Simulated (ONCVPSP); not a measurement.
# How the qcut of the s channel shapes an ONCV potential for Cr, part 2 of 3

Aim: generate and test one potential in full, then change the qcut of the s channel and see what happens to hardness, ghosts and transferability.

ONCVPSP 4.0.1; first potential PBE, non-relativistic. Earlier steps stand in the parts before.

## Step 4: Scattering by logarithmic derivatives

Taken from the files of the generation run. The phase is arctan(r·R′/R) of the radial function R, unwrapped, with energies in Ha. A pole is an energy at which the radial function vanishes at the test radius. The pseudo phase is shifted by a multiple of π to meet the all-electron one at the reference energy. Levels narrower than the energy grid can be missing from the poles. The last column is the largest difference on the grid between −0.5 and +0.5 Ha.

| channel | radius (bohr) | reference (Ha) | poles AE | poles PS | window around the reference with phases within 0.05 rad (Ha) | largest difference near zero (rad) |
| --- | --- | --- | --- | --- | --- | --- |
| s | 1.62 | -0.14 | -2.35 | -2.35 | the whole range | 0.000 |
| p | 1.47 | -1.66 | -0.92 | -0.92 | the whole range | 0.000 |
| d | 1.78 | -0.11 | 0.37 | 0.37 | the whole range | 0.000 |

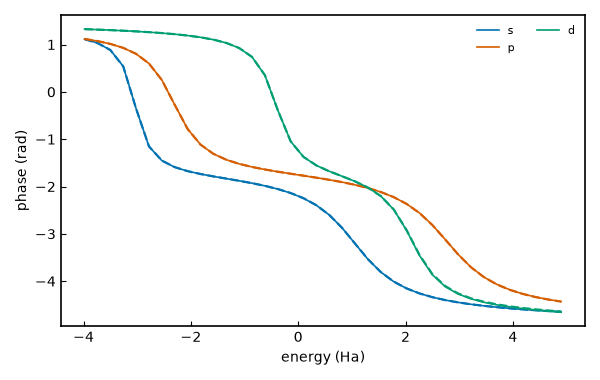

All-electron (solid) and pseudo (dashed) phases against energy.

## Step 5: Convergence and ghost test

From the same output: the cutoffs (Ha) at which the residual kinetic energy of the hardest occupied pseudo-wave falls to 1 and 0.1 mHa per electron are 26 Ha and 37 Ha.

The program's own ghost test: no bound ghost flagged; no localised positive-energy state flagged.

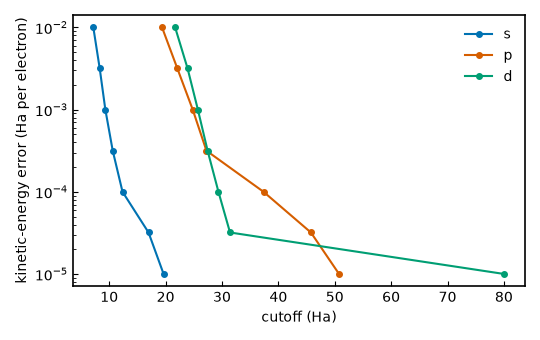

Convergence profile of the first projector's wave in each channel.

## Step 6: Changed: qcut of the s channel (1/bohr) = 8.6

File Cr.dat:

```
# ATOM AND REFERENCE CONFIGURATION
# atsym  z   nc   nv     iexc    psfile
  Cr 24.00    3    4        4      upf
#
#   n    l    f
    1    0    2.00
    2    0    2.00
    2    1    6.00
    3    0    2.00
    3    1    6.00
    3    2    5.00
    4    0    1.00
#
# PSEUDOPOTENTIAL AND OPTIMIZATION
# lmax
    2
#
#   l,   rc,      ep,       ncon, nbas, qcut
    0    1.60    0.00    3    7    8.60
    1    1.45    0.00    5    8   11.40
    2    1.75    0.00    3    8    7.90
#
# LOCAL POTENTIAL
# lloc, lpopt,  rc(5),   dvloc0
    4    3    1.30    0.00
#
# VANDERBILT-KLEINMAN-BYLANDER PROJECTORs
# l, nproj, debl
    0    3    2.20
    1    2    1.90
    2    2    1.10
#
# MODEL CORE CHARGE
# icmod, fcfact, rcfact
    3    1.75    1.10
#
# LOG DERIVATIVE ANALYSIS
# epsh1, epsh2, depsh
   -4.00    5.00    0.02
#
# OUTPUT GRID
# rlmax, drl
    6.00    0.01
#
# TEST CONFIGURATIONS
# ncnf
    4
# nvcnf
#   n    l    f
    4
    3    0    2.00
    3    1    6.00
    3    2    5.00
    4    0    0.00
#
    4
    3    0    2.00
    3    1    6.00
    3    2    4.00
    4    0    0.00
#
    4
    3    0    2.00
    3    1    6.00
    3    2    3.00
    4    0    0.00
#
    5
    3    0    2.00
    3    1    6.00
    3    2    4.00
    4    0    1.00
    4    1    1.00
#
```

Launch:

```bash
$ oncvpspnr.x < Cr.dat > Cr.out
```

Output in Cr.out (without the consistency checks and plot data):

```text
ONCVPSP  (Optimized Norm-Conservinng Vanderbilt PSeudopotential)
scalar-relativistic version 4.0.1

[... all-electron levels as in step 2 ...]

Begin loop to  construct optimized pseudo wave functions
and semi-local pseudopoentials for all angular momenta

   Wellstate for l =  0  n =  5
     eigenvalue =   2.0562
     asymptotic potential =   2.5562
     half-point radius =  2.8956

Calculating optimized projector #   1

 for l=   0

    Fraction of norm inside rc  0.960453
    Optimizing pswf for qcut=   8.61 a_B^-1,  ecut=  37.07 Ha
    Residual kinetic energy error=  1.38D-07 Ha

    Energy error per electron        Cutoff
         Ha          eV             Ha
         0.01000     0.27211       10.62
         0.00100     0.02721       20.90
         0.00010     0.00272       26.21
         0.00001     0.00027       30.37

Calculating optimized projector #   2

 for l=   0

    Fraction of norm inside rc  0.043615
    Optimizing pswf for qcut=   8.61 a_B^-1,  ecut=  37.07 Ha
    Residual kinetic energy error=  4.97D-08 Ha

    Energy error per electron        Cutoff
         Ha          eV             Ha
         0.01000     0.27211        5.09
         0.00100     0.02721       15.82
         0.00010     0.00272       23.52
         0.00001     0.00027       28.88

Calculating optimized projector #   3

 for l=   0

    Fraction of norm inside rc  0.144182
    Optimizing pswf for qcut=   8.61 a_B^-1,  ecut=  37.07 Ha
    Residual kinetic energy error=  6.08D-07 Ha

    Energy error per electron        Cutoff
         Ha          eV             Ha
         0.01000     0.27211       12.84
         0.00100     0.02721       23.29
         0.00010     0.00272       29.07
         0.00001     0.00027       32.99

   Wellstate for l =  1  n =  4
     eigenvalue =   0.2425
     asymptotic potential =   0.7425
     half-point radius =  3.6984

Calculating optimized projector #   1

 for l=   1

    Fraction of norm inside rc  0.883733
    Optimizing pswf for qcut=  11.41 a_B^-1,  ecut=  65.10 Ha
    Residual kinetic energy error=  9.37D-08 Ha

    Energy error per electron        Cutoff
         Ha          eV             Ha
         0.01000     0.27211       19.37
         0.00100     0.02721       24.81
         0.00010     0.00272       37.37
         0.00001     0.00027       50.77

Calculating optimized projector #   2

 for l=   1

    Fraction of norm inside rc  0.058699
    Optimizing pswf for qcut=  11.41 a_B^-1,  ecut=  65.10 Ha
    Residual kinetic energy error=  2.45D-08 Ha

    Energy error per electron        Cutoff
         Ha          eV             Ha
         0.01000     0.27211       15.36
         0.00100     0.02721       21.26
         0.00010     0.00272       26.55
         0.00001     0.00027       44.40

   Wellstate for l =  2  n =  4
     eigenvalue =   0.9899
     asymptotic potential =   1.4899
     half-point radius =  3.0696

Calculating optimized projector #   1

 for l=   2

    Fraction of norm inside rc  0.711712
    Optimizing pswf for qcut=   7.90 a_B^-1,  ecut=  31.17 Ha
    Residual kinetic energy error=  2.73D-05 Ha

    Energy error per electron        Cutoff
         Ha          eV             Ha
         0.01000     0.27211       21.69
         0.00100     0.02721       25.72
         0.00010     0.00272       29.37
         0.00001     0.00027       80.09

Calculating optimized projector #   2

 for l=   2

    Fraction of norm inside rc  0.186648
    Optimizing pswf for qcut=   7.90 a_B^-1,  ecut=  31.17 Ha
    Residual kinetic energy error=  9.78D-05 Ha

    Energy error per electron        Cutoff
         Ha          eV             Ha
         0.01000     0.27211       22.89
         0.00100     0.02721       27.38
         0.00010     0.00272       31.33
         0.00001     0.00027       77.32

Construct Vanderbilt / Kleinmman-Bylander projectors

B matrix Hermiticity error, ll=   0
   1   2    3.3476E-09
   1   3   -1.4372E-08
   2   3   -4.1426E-09

  Orthonormal projector coefficients  6.6987E+00  1.0135E+00 -3.9176E-02

B matrix Hermiticity error, ll=   1
   1   2    1.4967E-09

  Orthonormal projector coefficients -1.7790E+00 -5.2945E-02

B matrix Hermiticity error, ll=   2
   1   2    5.5982E-09

  Orthonormal projector coefficients -5.0185E+00 -1.5333E+00

Model core correction analysis
  based on d2Exc/dn_idn_j

d2excae - all-electron derivatives

   -4.124406D-02   -3.794559D-02   -2.378357D-02   -1.765712D-03
   -3.794591D-02   -3.606393D-02   -2.371091D-02   -2.166078D-03
   -2.378408D-02   -2.371121D-02   -2.143460D-02   -9.695319D-03
   -1.765365D-03   -2.165332D-03   -9.691151D-03   -3.325358D-02

d2excps - pseudofunction derivatives with no core correction

   -4.914535D-02   -3.979226D-02   -2.266473D-02   -2.404668D-03
   -3.979356D-02   -3.800611D-02   -2.426666D-02   -2.320767D-03
   -2.266485D-02   -2.426685D-02   -2.299180D-02   -9.462501D-03
   -2.404858D-03   -2.320044D-03   -9.458334D-03   -3.327249D-02

rms 2nd derivative error    2.229731E-03

rmatch, rhocmatch    0.4766   24.4162

Teter function model core charge with specified parameters

d2excps - pseudofunction derivatives with core correction

   -4.334677D-02   -3.891424D-02   -2.266864D-02   -2.044454D-03
   -3.891447D-02   -3.751366D-02   -2.419265D-02   -2.269346D-03
   -2.266889D-02   -2.419286D-02   -2.296816D-02   -9.463611D-03
   -2.044140D-03   -2.268621D-03   -9.459443D-03   -3.325005D-02

rms 2nd derivative error    9.349546E-04

Pseudoatom total energy  -85.107078

Diagnostic tests using Vanderbilt-Kleinman-Bylander pseudopotentials
  1 or more projectors used as specified by nproj input data

   l    rcore       rmatch      e in        delta e   norm test  slope test

   0   1.6053159   1.6540567  -2.6647706   0.0000001   1.0000016   1.0000017
   0   1.6053159   1.6540567  -0.1437977   0.0000007   1.0000062   0.9999989
   0   1.6053159   1.6540567   2.0562022   0.0000128   1.0000010   1.0000010

   1   1.4500896   1.4941174  -1.6574896   0.0000000   1.0000000   1.0000000
   1   1.4500896   1.4941174   0.2425104  -0.0000000   1.0000000   1.0000000

   2   1.7560230   1.8093397  -0.1100573  -0.0000559   0.9999285   0.9997345
   2   1.7560230   1.8093397   0.9899427  -0.0000447   1.0000848   1.0000848

 Testing for bound ghosts
   n   l    E NL Schr. Eq   E Basis Diag.   E Cutoff

   1   0       -2.664771       -2.664770    102.59
   2   0       -0.143797       -0.054991    102.59

   2   1       -1.657490       -1.657453    144.35

   3   2       -0.110113       -0.105493    111.69

 Testing for highly-localized positive-energy ghosts
       l    <radius>/rc     E Basis Diag.   E Cutoff

Test configuration 0

   n   l     f        eae           eps        diff
   1   0  2.0000 -214.39639632
   2   0  2.0000  -24.17335588
   2   1  6.0000  -20.54123515
   3   0  2.0000   -2.66477058   -2.66477051    6.72D-08
   3   1  6.0000   -1.65748961   -1.65748961    0.00D+00
   3   2  5.0000   -0.11005728   -0.11011315   -5.59D-05
   4   0  1.0000   -0.14379775   -0.14379709    6.52D-07

    Total energies and differences
      AE_ref= -1.04403008D+03  AE_tst= -1.04403008D+03  dif=  0.00D+00
      PS_ref= -8.51070781D+01  PS_tst= -8.51070781D+01  dif=  2.34D-12
      PSP excitation error= -2.34D-12

Test configuration 1

   n   l     f        eae           eps        diff
   1   0  2.0000 -214.65422355
   2   0  2.0000  -24.42176056
   2   1  6.0000  -20.79048061
   3   0  2.0000   -2.92106962   -2.92170504   -6.35D-04
   3   1  6.0000   -1.91505731   -1.91515167   -9.44D-05
   3   2  5.0000   -0.36500428   -0.36556864   -5.64D-04

    Total energies and differences
      AE_ref= -1.04403008D+03  AE_tst= -1.04378095D+03  dif=  2.49D-01
      PS_ref= -8.51070781D+01  PS_tst= -8.48581588D+01  dif=  2.49D-01
      PSP excitation error=  2.10D-04

Test configuration 2

   n   l     f        eae           eps        diff
   1   0  2.0000 -215.18243194
   2   0  2.0000  -24.96574695
   2   1  6.0000  -21.33286502
   3   0  2.0000   -3.44390464   -3.44299677    9.08D-04
   3   1  6.0000   -2.43165644   -2.43086168    7.95D-04
   3   2  4.0000   -0.84524280   -0.84328641    1.96D-03

    Total energies and differences
      AE_ref= -1.04403008D+03  AE_tst= -1.04318732D+03  dif=  8.43D-01
      PS_ref= -8.51070781D+01  PS_tst= -8.42646041D+01  dif=  8.42D-01
      PSP excitation error=  2.86D-04

Test configuration 3

psatom: WARNING lschvkbb convergence error n,l,iter=   3   2   3
ea(ii),et,emin,emax -1.101131E-01 -1.211245E-01 -1.211245E-01 -1.211245E-01
run_config: WARNING for fully non-local PS atom, stg. 1
 WARNING no output for configuration 4

Test configuration 4

   n   l     f        eae           eps        diff
   1   0  2.0000 -214.59942425
   2   0  2.0000  -24.39525449
   2   1  6.0000  -20.76119822
   3   0  2.0000   -2.86977888   -2.86699467    2.78D-03
   3   1  6.0000   -1.85742995   -1.85560042    1.83D-03
   3   2  4.0000   -0.28010758   -0.27719757    2.91D-03
   4   0  1.0000   -0.21042211   -0.21080350   -3.81D-04
   4   1  1.0000   -0.07774096   -0.07785569   -1.15D-04

    Total energies and differences
      AE_ref= -1.04403008D+03  AE_tst= -1.04389642D+03  dif=  1.34D-01
      PS_ref= -8.51070781D+01  PS_tst= -8.49744226D+01  dif=  1.33D-01
      PSP excitation error=  1.00D-03
```

The banner says scalar-relativistic, but this is the non-relativistic program.

It took 7.4 s on 1 thread, shared host.

1 test gave no usable energy difference (3s2 3p6 3d3 4s0).

The tests as a table, with energies relative to 3s2 3p6 3d5 4s1.

```csv
valence configuration,charge,ΔE all-electron (eV),error AE − PS (meV)
3s2 3p6 3d5 4s0,+1,6.779,+5.7
3s2 3p6 3d4 4s0,+2,22.933,+7.8
3s2 3p6 3d4 4s1 4p1,0,3.637,+27
```

Against the first potential, the loose cutoff stays at 26 Ha, the largest error in the tests that it solved is +27 meV (3s2 3p6 3d4 4s1 4p1) and there is no bound ghost.

(Continued in part 3 of 3.)
